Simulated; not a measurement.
**ZrH2O2F2: a changed input and its effect**

System: ZrH2O2F2, SMILES [OH][Zr]([OH])([F])[F].
Method of run 1: RKS SPW92 (LDA)/def2-TZVPP.

The geometry comes from this level: PBE0-D4/def2-TZVP. Text and figures count atoms from 1; the logs count them from 0 in places.

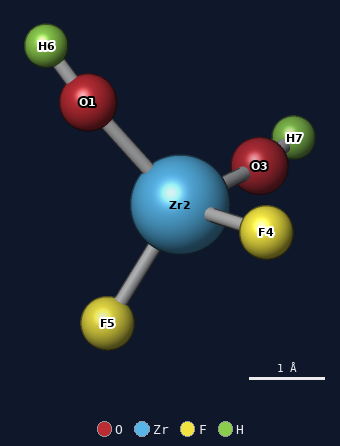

Figure 1. The structure (ball-and-stick view, seen at a tilt; atoms are numbered from 1 in the order of the input). Sticks mark near contacts.

## The input, run 1
```yaml
crystal:
  periodic: [false, false, false]
  atoms:
    - {symbol: O, position_ang: [-1.314718, -0.903331, -0.550829]}
    - {symbol: Zr, position_ang: [0.409873, -0.238983, -0.070268]}
    - {symbol: O, position_ang: [0.301037, 1.494142, 0.724001]}
    - {symbol: F, position_ang: [1.219789, -1.445857, 1.172839]}
    - {symbol: F, position_ang: [1.500200, -0.139958, -1.638463]}
    - {symbol: H, position_ang: [-2.224369, -1.112879, -0.738470]}
    - {symbol: H, position_ang: [0.108188, 2.346866, 1.101190]}
basis:
  gaussian: {orbitals: def2-TZVPP}
hamiltonian: {xc: lda}
output: {orbitals: {seedname: orbitals}}
```

Command:
```bash
dft run in.yaml --threads 4 --pin off --events-out ev --progress --plain --max-ram 10444MiB
```

Hardware: 4 threads of Arm Neoverse V1, 23 GiB of memory available, shared host.

## Output (run 1)
```
Functional definition: SPW92
  exchange = slater_x
  correlation = pw_c
1044 factors; their error is unknown
mean field evaluation 1: about -10769.5621 eV, gradient 1.1e2 eV
mean field evaluation 2: about -10598.8089 eV, gradient 3.1e2 eV
mean field evaluation 4: about -10786.1320 eV, gradient 2.6e1 eV
mean field evaluation 8: about -10787.2466 eV, gradient 1.5e-1 eV
mean field evaluation 16: about -10787.2429 eV, gradient 1.3e-4 eV
mean field -10787.24291839 eV, -396.4238653949 hartree, gradient 3.6e-5 eV, S^2 0.000000; 0 other end points of the search recorded, 0 dependent functions left out
reference -10787.24299595 eV, -396.4238682452 hartree; 24, 24 occupied and 184, 184 virtual orbitals, 1044 factors
Total energy: -10787.24299595 eV, -396.4238682452 hartree
```

For run 2 the input was changed thus:
```diff
-hamiltonian: {xc: lda}
+hamiltonian: {xc: pbe0, dispersion: d4}
```

What does this change do to the results?

The total energies belong to different models, so their difference says nothing on which is more stable or more accurate. The HOMO goes from −8.13 to −9.61 eV. The LUMO goes from −1.25 to −0.39 eV.

## Output (run 2)
```
Functional definition: PBE0
  parameter a = 0.25
  parameter kappa = 0.804
  parameter beta = 0.06672455060314922
  exchange = (1 - a)*pbe_x(kappa = kappa, mu = beta*pi^2/3) + a*exact_x
  correlation = pbe_c(beta = beta)
1122 factors; their error is unknown
mean field evaluation 1: about -10829.5636 eV, gradient 9.7e1 eV
mean field evaluation 2: about -10772.8453 eV, gradient 2.0e2 eV
mean field evaluation 4: about -10843.7372 eV, gradient 6.7e0 eV
mean field evaluation 8: about -10843.8744 eV, gradient 2.1e-1 eV
mean field evaluation 16: about -10843.8745 eV, gradient 9.4e-6 eV
mean field -10843.87445033 eV, -398.5050358074 hartree, gradient 9.4e-6 eV, S^2 0.000000; 0 other end points of the search recorded, 0 dependent functions left out
reference -10843.87450960 eV, -398.5050379858 hartree; 24, 24 occupied and 184, 184 virtual orbitals, 1122 factors
Total energy: -10843.98004825 eV, -398.5089164597 hartree
```

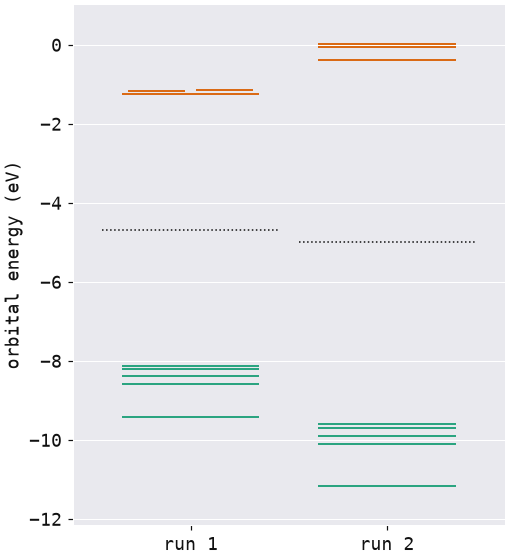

Figure 2. The five highest filled and three lowest empty orbital energies of the two runs; the dotted lines part filled from empty levels. The HOMO–LUMO gap is 6.88 eV in run 1 and 9.22 eV in run 2.

## The two runs side by side

| quantity | run 1 | run 2 |
| --- | --- | --- |
| outcome | converged | converged |
| total energy (hartree) | −396.423868 | −398.508916 |
| HOMO (eV) | −8.13 | −9.61 |
| LUMO (eV) | −1.25 | −0.39 |
| basis functions | 208 | 208 |
| wall time (shared host) | 1 s | 2 s |
